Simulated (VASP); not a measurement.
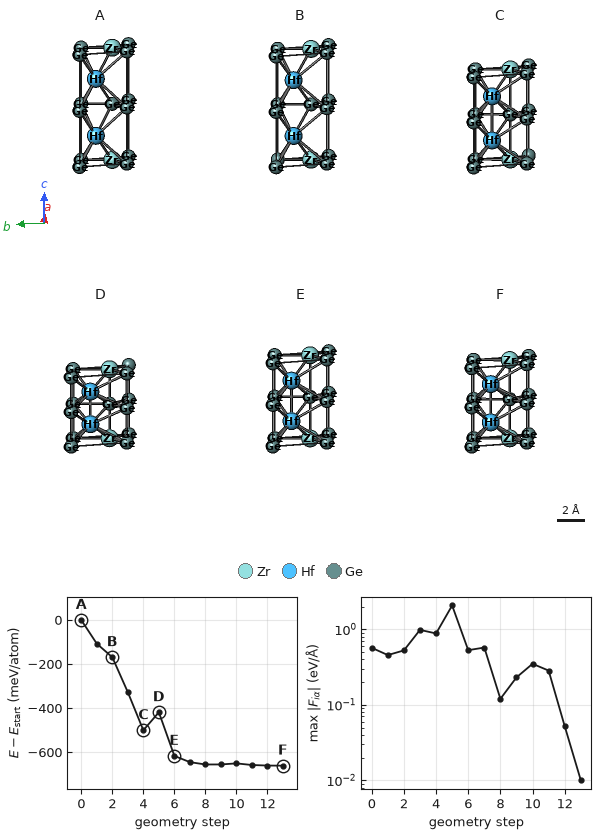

Frames of a relaxation of solid Hf2ZrGe3 (a generated structure, set up in P-6m2), marked on the history of the run. Style: ball-and-stick. Shown: the cell of the calculation, from a free direction.

The run lets cell and atoms move.

Method: Kohn-Sham DFT of a periodic cell, PBE, VASP PAW PBE potentials, recommended (VASP).

The input:
```
ALGO = Fast
EDIFF = 1E-4
EDIFFG = -0.08
ENCUT = 520
GGA = PE
IBRION = 2
ISIF = 3
ISMEAR = 0
LASPH = True
LCHARG = False
LREAL = False
LWAVE = False
NELM = 60
NSW = 24
PREC = Normal
SIGMA = 0.15
```

Run as
```bash
cat potpaw_PBE.64/Zr_sv/POTCAR potpaw_PBE.64/Hf_pv/POTCAR potpaw_PBE.64/Ge_d/POTCAR > POTCAR
mpirun -np 1 vasp_std > vasp.out
```

**Describe the path.**

After 13 geometry steps the energy has fallen by 660 meV per atom. Largest force component: 0.57 eV/Å at the start, 0.01 eV/Å at the end. The pressure goes from 12.93 to −0.16 GPa. The largest moves relative to the cell, 0.059 Å, are those of Hf atoms. Ge and Zr stay in place. The volume changes by −5.1 %, with a = b 4.057 → 4.729 Å (+16.6 %), c 8.544 → 5.966 Å (−30.2 %). Some distances before and after: Hf–Hf 4.336 → 2.910 Å, Ge–Zr 4.272 → 2.983 Å, Hf–Hf 4.208 → 3.056 Å, Ge–Zr 2.342 → 2.731 Å. New near contacts form, among them: Hf–Hf (4.21 → 3.06 Å), Hf–Hf (4.34 → 2.91 Å). The space group stays P-6m2 (No. 187). From step 0 to 2: volume +13.7 %, energy −169 meV per atom. From step 2 to 4: Hf atoms move most (0.05 Å), volume −10.8 %, energy −331 meV per atom. From step 4 to 5: Hf atoms move most (0.05 Å), volume −16.0 %, energy +81.5 meV per atom. From step 5 to 6: Hf atoms move most (0.05 Å), volume +13.3 %, energy −198 meV per atom. From step 6 to 13: volume −1.7 %, energy −44.2 meV per atom.

| step | E − E(0), meV/atom | largest force component, eV/Å | pressure, GPa | volume, Å³/atom |
| --- | --- | --- | --- | --- |
| 0 | 0.00 | 0.5689 | 12.93 | 20.301 |
| 1 | -107.29 | 0.4558 | -11.07 | 25.329 |
| 2 | -168.61 | 0.5255 | -5.15 | 23.073 |
| 3 | -327.26 | 0.9829 | -4.83 | 21.942 |
| 4 | -499.82 | 0.8815 | -3.30 | 20.593 |
| 5 | -418.29 | 2.0693 | 10.59 | 17.289 |
| 6 | -616.14 | 0.5291 | 1.15 | 19.597 |
| 7 | -644.38 | 0.5736 | 4.13 | 18.490 |
| 8 | -654.95 | 0.1200 | 2.18 | 18.883 |
| 9 | -654.81 | 0.2306 | 2.23 | 18.780 |
| 10 | -649.99 | 0.3492 | -1.61 | 19.483 |
| 11 | -657.34 | 0.2840 | 0.71 | 19.053 |
| 12 | -659.80 | 0.0520 | -0.55 | 19.295 |
| 13 | -660.36 | 0.0100 | -0.16 | 19.261 |

Timing: the PBE cell relaxation behind this (6 atoms in its input) needed 7.3 min (wall time) on one MPI rank of Intel Xeon 6975P-C (Granite Rapids). The host was shared with other jobs, which can slow a run.
